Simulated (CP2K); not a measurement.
# C2HF2O− (SMILES [O-]C=C(F)F): MNDOD

Aim: the energy difference between two shapes of C2HF2O− at MNDOD, from 2 runs. 

The calculation is run with CP2K 2026.2.

4 further runs of the same task are left out: 4 set aside as unsound or not needed.

**1. The system as given**

C2HF2O−: 6 atoms, total charge -1, spin state singlet. SMILES: `[O-]C=C(F)F`. The coordinates come from a GFN2-xTB relaxation.

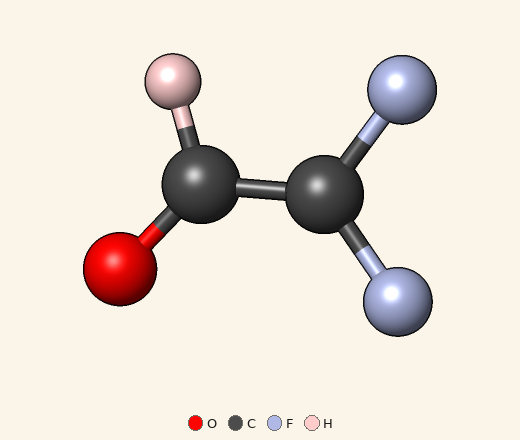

Viewed from a chosen angle; oxygen red, carbon dark grey, fluorine light blue, hydrogen pink.

**2. A single-point energy at MNDOD**

Contents of molecule.inp:

```
&force_eval
  method QS
  &dft
    charge -1
    # Quickstep
    &qs
      method MNDOD
      eps_default 1.0E-10
      &se
        &coulomb
          cutoff [angstrom] 50
          rc_range [angstrom] 0
        &end coulomb
        &exchange
          cutoff [angstrom] 50
          rc_range [angstrom] 0
        &end exchange
      &end se
    &end qs
    # isolated system
    &poisson
      periodic NONE
      poisson_solver ANALYTIC
    &end poisson
    # self-consistent field
    &scf
      scf_guess ATOMIC
      eps_scf 1.0E-06
      max_scf 80
      &diagonalization
        algorithm STANDARD
      &end diagonalization
      &mixing
        method DIRECT_P_MIXING
        alpha 0.4
      &end mixing
    &end scf
    # extra output
    &print
      &moments
        periodic F
        reference COM
        max_moment 1
      &end moments
      &mo ON
        energies T
        occupation_numbers T
        ndigits 6
        &each
          qs_scf 0
        &end each
        add_last NUMERIC
      &end mo
      &hirshfeld OFF
      &end hirshfeld
    &end print
  &end dft
  &subsys
    &cell
      abc 17.7 18.5 18.8
      periodic NONE
    &end cell
    &coord
      O     -0.892860    -0.707900     1.454330
      C     -0.392090     0.096140     0.627810
      C      0.317980    -0.136080    -0.492650
      F      0.675620    -1.335350    -1.071470
      F      0.795690     0.881650    -1.310380
      H     -0.504340     1.201540     0.792370
    &end coord
    &topology
      &center_coordinates
      &end center_coordinates
    &end topology
  &end subsys
&end force_eval
&global
  project_name molecule
  run_type ENERGY
  print_level MEDIUM
&end global
```

Run with:

```console
$ OMP_NUM_THREADS=1 cp2k.psmp -i molecule.inp > molecule.out 2>&1
```

Log:

```text
CP2K| version string:                                       CP2K version 2026.2
[...]
 GLOBAL| Method name                                                        CP2K
[...]
 GLOBAL| Run type                                                         ENERGY
[...]
                             - Atoms:                                          6
[...]
                             - Spherical basis functions:                     21
[...]
 Number of electrons:                                                         30
[...]
     1 P_Mix/Diag. 0.40E+00    0.0     0.69794781       -51.4722397121 -5.15E+01
[...]
    19 DIIS/Diag.  0.14E-06    0.0     0.00000018       -57.0332653385 -1.61E-12
  *** SCF run converged in    19 steps ***
  Core-core repulsion energy [eV]:                           2106.86667771679367
  Core Hamiltonian energy [eV]:                             -2629.71905999597766
  Two-electron integral energy [eV]:                        -2058.20338687785943
  Electronic energy [eV]:                                   -3658.82075343490715
  Total energy [eV]:                                        -1551.95407571811370
  Atomic reference energy [eV]:                              1545.44491296087676
  Heat of formation [kcal/mol]:                              -150.10487100166009
[...]
 SE_DIPOLE| Moment [Debye]         -0.87943706      -1.40887805       1.50877219
 SE_DIPOLE| Derivative [a.u.]       0.00000000       0.00000000       0.00000000
 ENERGY| Total FORCE_EVAL ( QS ) energy [hartree]            -57.033265338476596
[...]
```

Run time: 0.22 s. Hardware: 1 thread of Arm Neoverse V2, shared host.

**3. The distorted shape**

Contents of gas.inp:

```
&GLOBAL
  PROJECT gas
  RUN_TYPE ENERGY
  PRINT_LEVEL MEDIUM
&END GLOBAL

&FORCE_EVAL
  METHOD Quickstep
  &DFT
    CHARGE -1
    MULTIPLICITY 1
    &QS
      METHOD MNDOD
      EPS_DEFAULT 1.0E-10
      &SE
        &COULOMB
          CUTOFF [angstrom] 50
          RC_RANGE [angstrom] 0
        &END COULOMB
        &EXCHANGE
          CUTOFF [angstrom] 50
          RC_RANGE [angstrom] 0
        &END EXCHANGE
      &END SE
    &END QS
    &POISSON
      PERIODIC NONE
      POISSON_SOLVER ANALYTIC
    &END POISSON
    &SCF
      SCF_GUESS ATOMIC
      EPS_SCF 1.0E-06
      MAX_SCF 80
      &DIAGONALIZATION
        ALGORITHM STANDARD
      &END DIAGONALIZATION
      &MIXING
        METHOD DIRECT_P_MIXING
        ALPHA 0.4
      &END MIXING
    &END SCF
    &PRINT
      &MOMENTS
        PERIODIC F
        REFERENCE COM
        MAX_MOMENT 1
      &END MOMENTS
      &MO ON
        ENERGIES T
        OCCUPATION_NUMBERS T
        NDIGITS 6
        &EACH
          QS_SCF 0
        &END EACH
        ADD_LAST NUMERIC
      &END MO
      &HIRSHFELD OFF
      &END HIRSHFELD
    &END PRINT
  &END DFT
  &SUBSYS
    &CELL
      ABC [angstrom] 17.6 18.3 18.7
      PERIODIC NONE
    &END CELL
    &COORD
      O     -0.834543    -0.700774     1.484700
      C     -0.512411     0.218900     0.766645
      C      0.343713    -0.095509    -0.453918
      F      0.625711    -1.138976    -1.063540
      F      0.780940     0.904564    -1.209833
      H     -0.603178     1.180871     0.800846
    &END COORD
    &TOPOLOGY
      &CENTER_COORDINATES
      &END CENTER_COORDINATES
    &END TOPOLOGY
  &END SUBSYS
&END FORCE_EVAL
```

Run with:

```console
$ OMP_NUM_THREADS=1 cp2k.psmp gas.inp > gas.out
```

Log:

```text
CP2K| version string:                                       CP2K version 2026.2
[...]
 GLOBAL| Method name                                                        CP2K
[...]
 GLOBAL| Run type                                                         ENERGY
[...]
                             - Atoms:                                          6
[...]
                             - Spherical basis functions:                     21
[...]
 Number of electrons:                                                         30
[...]
     1 P_Mix/Diag. 0.40E+00    0.0     0.67865891       -51.1771307953 -5.12E+01
[...]
    20 DIIS/Diag.  0.93E-07    0.0     0.00000029       -56.9889308525 -2.22E-12
  *** SCF run converged in    20 steps ***
  Core-core repulsion energy [eV]:                           2161.80784929845413
  Core Hamiltonian energy [eV]:                             -2634.30096970557679
  Two-electron integral energy [eV]:                        -2156.50910519102672
  Electronic energy [eV]:                                   -3712.55552230109060
  Total energy [eV]:                                        -1550.74767300263625
  Atomic reference energy [eV]:                              1545.44491296087676
  Heat of formation [kcal/mol]:                              -122.28456127266155
[...]
 SE_DIPOLE| Moment [Debye]          0.08625637      -1.64799711       0.69792210
 SE_DIPOLE| Derivative [a.u.]       0.00000000       0.00000000       0.00000000
 ENERGY| Total FORCE_EVAL ( QS ) energy [hartree]            -56.988930852518919
[...]
```

Wall time 0.22 s (1 thread of Arm Neoverse V2, shared host).

**4. What came out**

Level: MNDOD.

| quantity | value |
| --- | --- |
| first shape: total energy | -57.03327 Eh |
| first shape: HOMO energy | -2.67 eV |
| first shape: heat of formation | -150.1 kcal/mol |
| distorted shape: total energy | -56.98893 Eh |
| distorted shape: HOMO energy | -1.41 eV |
| distorted shape: heat of formation | -122.3 kcal/mol |
| energy change with the atoms displaced | 1.206 eV |

What this shows: With the atoms displaced the energy rises by 1.21 eV (116 kJ/mol). The first shape isn't relaxed at this level, so the change isn't measured from a minimum.
